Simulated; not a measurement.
System: La$_{2}$AlCo$_{2}$C.

```
CELL_PARAMETERS angstrom
3.59928 0.00000 0.00000
0.00000 3.59928 0.00000
0.00000 0.00000 8.90938
ATOMIC_POSITIONS crystal
La 0.00000 0.00000 0.33260
La 0.50000 0.50000 0.71763
Al 0.50000 0.50000 0.13862
Co 0.50000 0.00000 0.96575
Co 0.00000 0.50000 0.96575
C 0.00000 0.00000 0.87965
```

Space group P4mm; a cell that goes back to a database of computed crystals (as listed there, or changed since), not necessarily the ambient phase; a generated structure, not necessarily the stable one; changed on purpose from its base cell (volume × 0.97, shape and atoms relaxed); computed without spin polarisation.

All numbers below come from DFT PBE, scalar-relativistic, plane waves, PAW.

### Predict the valence pseudo-density and electron localisation function between the atoms.

Al–Co (2.37 Å): the density is about 0.38 e/Å³ at the midpoint; the ELF is about 0.40 at the midpoint.
La–Co (2.85 Å): ρ at the midpoint is about 0.27 e/Å³; the ELF is about 0.20 at the midpoint (no shared electron pair shows on this line).

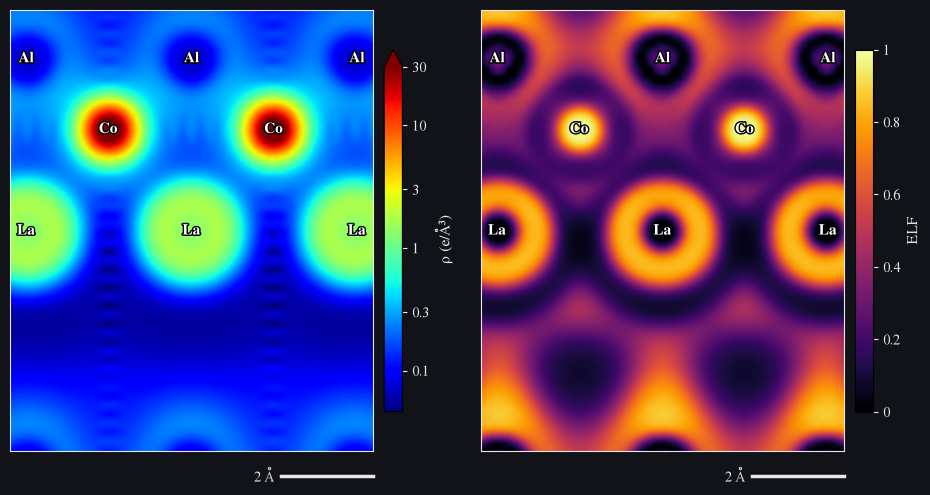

Computed valence pseudo-density and electron localisation function on the (100) plane of the conventional cell, in this order. 

Core electrons are frozen (PAW), and the valence fields are smoothed inside the atomic spheres.

The PBE fixed-volume relaxation behind this (6 atoms in its input) took 3.2 min of wall time on one thread of Arm Neoverse V1, with a peak memory of 0.47 GiB. The command was `dft run input.yaml --threads 1 --pin off --max-ram 2560MiB --backend cpu --events-out ev --progress --plain --runs-dir out`. The host was shared, so the time is rough. The program was a development build.
